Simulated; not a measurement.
# CH6BNO2: ladder of methods at one geometry

How do the methods compare on CH6BNO2, in result and in cost? Wanted for CH6BNO2: a ladder of methods at one geometry. SMILES: BC(N)(O)O.

Computed with an electronic-structure code through its Python package. The levels of theory stand in the script.

## 1. The structure

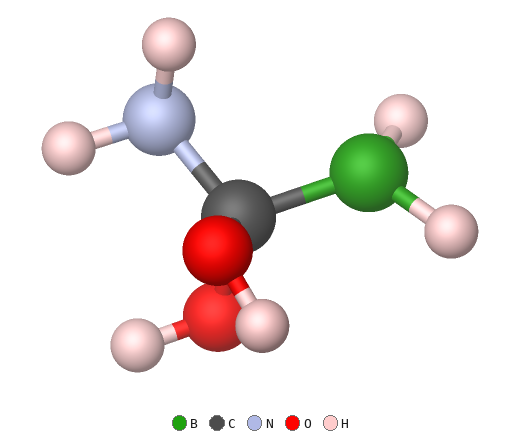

The structure that the script starts from, seen from a chosen angle (boron green, carbon dark grey, nitrogen light blue, oxygen red, hydrogen pink).

The script reads ch6bno2.xyz:

```xyz
11

B    -0.74990    1.21330    0.20320
C     0.02050   -0.08910   -0.08060
N     0.10850   -0.83260    1.15980
O     1.38300    0.24250   -0.56600
O    -0.68160   -0.85960   -1.04070
H    -1.79200    1.20410    0.82620
H    -0.74920    2.10720   -0.62860
H     0.69550   -1.70720    0.97700
H     0.74100   -0.27210    1.88250
H     1.20880    0.56250   -1.47090
H    -0.11940   -1.62600   -1.24140
```

## 2. The script

methods.py reads:

```python
from pathlib import Path

import dft
import numpy as np

ch6bno2 = dft.Crystal.molecule_from_extxyz('ch6bno2.xyz')

job = ch6bno2.calculation().basis(gaussian='cc-pVDZ')

print('functional    E (Ha)        dipole (D)   HOMO (eV)  LUMO (eV)')
for name in ['r2scan0', 'revpbe', 'cam_b3lyp', 'pbe', 'r2scan']:
    rep = job.functional(name).forces().orbitals().run(runs_dir='runs').report
    lines = Path(rep['orbitals_path']).read_text().splitlines()
    field_of = lambda key: [line.split('=')[1].strip() for line in lines if line.startswith(key)]
    orbitals = [(27.211386 * float(e), s, float(n)) for e, s, n in zip(field_of('Ene='), field_of('Spin='), field_of('Occup='))]
    homo = max(e for e, _, n in orbitals if n > 0.5)
    lumo = min(e for e, _, n in orbitals if n < 0.5)
    dipole = 4.803205 * np.linalg.norm(rep['charge_distribution']['dipole_moment_e_ang'])
    print(f'{name:10s} {rep["free_energy_ev"] / 27.211386246:14.6f} {dipole:9.3f} {homo:11.3f} {lumo:10.3f}')
```

## 3. What the engine is handed

The engine receives this input (first run):

```yaml
crystal:
  periodic: [false, false, false]
  atoms:
    - { symbol: B, position_ang: [-0.7499, 1.2133, 0.2032] }
    - { symbol: C, position_ang: [0.0205, -0.0891, -0.0806] }
    - { symbol: "N", position_ang: [0.1085, -0.8326, 1.1598] }
    - { symbol: O, position_ang: [1.383, 0.2425, -0.566] }
    - { symbol: O, position_ang: [-0.6816, -0.8596, -1.0407] }
    - { symbol: H, position_ang: [-1.792, 1.2041, 0.8262] }
    - { symbol: H, position_ang: [-0.7492, 2.1072, -0.6286] }
    - { symbol: H, position_ang: [0.6955, -1.7072, 0.977] }
    - { symbol: H, position_ang: [0.741, -0.2721, 1.8825] }
    - { symbol: H, position_ang: [1.2088, 0.5625, -1.4709] }
    - { symbol: H, position_ang: [-0.1194, -1.626, -1.2414] }
basis:
  gaussian:
    orbitals: cc-pVDZ
hamiltonian:
  xc: r2scan0
output:
  orbitals: {}
  forces: true
```

## 4. Launch

The run is started by

```bash
$ python methods.py
```

What it wrote:

```text
functional    E (Ha)        dipole (D)   HOMO (eV)  LUMO (eV)
r2scan0       -271.535859     1.732      -7.844     -1.777
revpbe        -271.630370     1.778      -5.915     -2.889
cam_b3lyp     -271.597429     1.715      -8.990     -0.825
pbe           -271.392483     1.800      -5.942     -3.020
r2scan        -271.570879     1.763      -6.345     -2.665
```

Wall time 18 s (1 thread of AMD EPYC 7B13 (Zen 3), shared host); peak memory 0.29 GiB.

## 5. Inputs of later runs

The engine's inputs for some of the other runs:

Run 2, against run 1:

```diff
@@ -19 +19 @@
-  xc: r2scan0
+  xc: revpbe
```

Run 3, against run 1:

```diff
@@ -19 +19 @@
-  xc: r2scan0
+  xc: cam_b3lyp
```

Run 4, against run 1:

```diff
@@ -19 +19 @@
-  xc: r2scan0
+  xc: pbe
```

## 6. The runs side by side

The 5 runs, in the order started:

| run | functional | energy (eV) | SCF cycles | CPU time (s) |
| --- | --- | --- | --- | --- |
| 1 | r2scan0 | -7388.8671 | 18 | 5.1 |
| 2 | revpbe | -7391.4389 | 20 | 2.4 |
| 3 | cam_b3lyp | -7390.5425 | 18 | 3.7 |
| 4 | pbe | -7384.9657 | 20 | 2.5 |
| 5 | r2scan | -7389.8201 | 19 | 4.3 |

Totals under unlike functionals or potentials can't be compared directly.

The fields below are those of run 1.

## 7. Orbitals and fields

Orbitals, density, ELF and potential are computed afterwards from the orbital file.

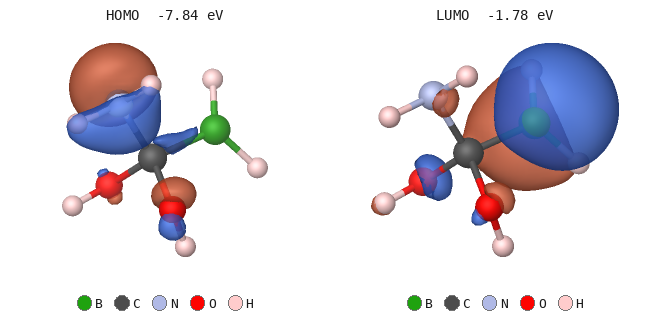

r2SCAN0/cc-pVDZ orbitals near the gap, drawn at the value that encloses 70 % of each; the two colours are the two signs.

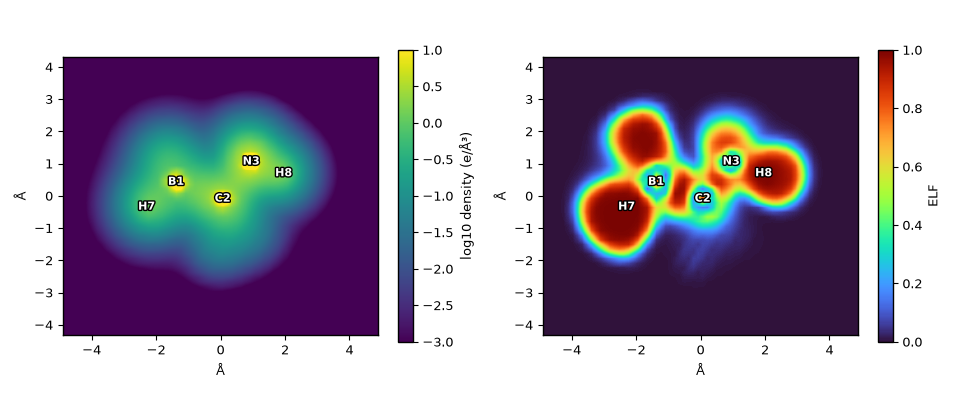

Density (left) and ELF (right) in a plane through or near 5 of the atoms.

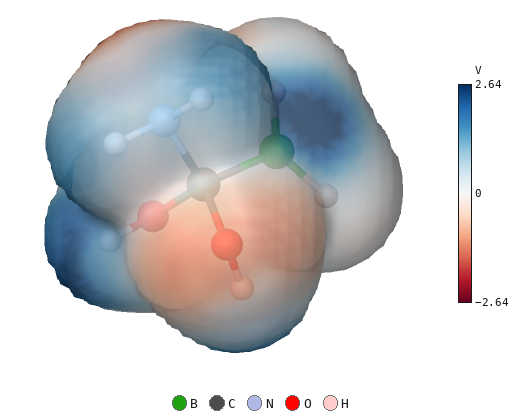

The potential that a unit positive charge feels on the 0.002 e/bohr³ surface, from -1.63 V near N3 to 2.64 V near B1.

## 8. Outcome

| quantity | value |
| --- | --- |
| runs compared | 5 |
| HOMO-LUMO gap of the mean field (r2SCAN0/cc-pVDZ) | 6.07 eV |

All 5 runs converged, in 18 to 20 cycles. Reading the output:
- The geometry is a force-field or estimated start, not a minimum of this method, and the basis set is short of its limit. A lower total doesn't mark the better method: functionals have no common bound, and MP2 and coupled cluster aren't variational.
- Levels such as HOMO and LUMO are orbital energies: with these approximate functionals they aren't the ionisation energy and electron affinity, and their gap isn't the fundamental gap.
